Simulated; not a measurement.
# Bands of AlN along high-symmetry lines

Two layers of AlN, with a = 3.119 Å in the plane. These bands were computed with PBE (a plane-wave cutoff of 420 eV and 9 × 9 × 1 k-points). Dots are the computed points. Zero is the top of the valence band.

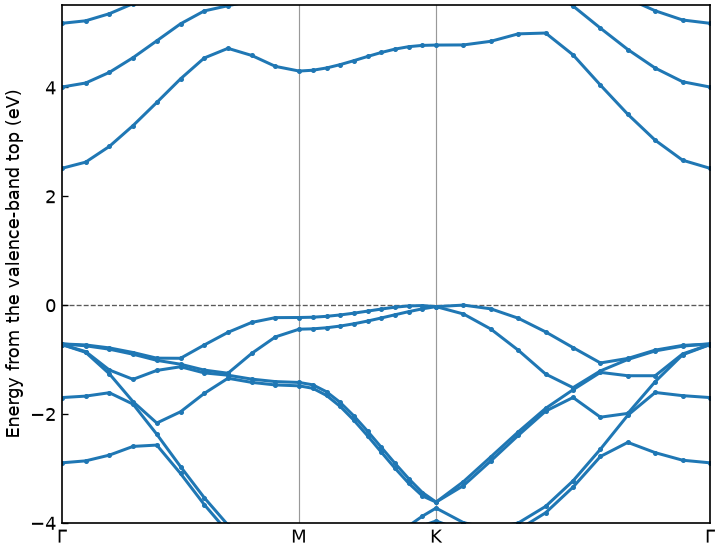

Along this path the valence-band top lies between K and Γ (about 10 % of the way from K) and the conduction-band bottom at Γ. The gap between them is 2.51 eV and indirect; the smallest vertical gap is 3.23 eV, at Γ. Another maximum, between K and M (about 10 % of the way from K), lies only 9 meV lower. PBE as a rule gives too small a gap, so the measured one is probably larger.

Measured cost: 2.2 s on 4 threads of Arm Neoverse V1, shared host (SCF and bands, PBE, AlN, 4 atoms, k-mesh 9×9×1, cutoff 420 eV).
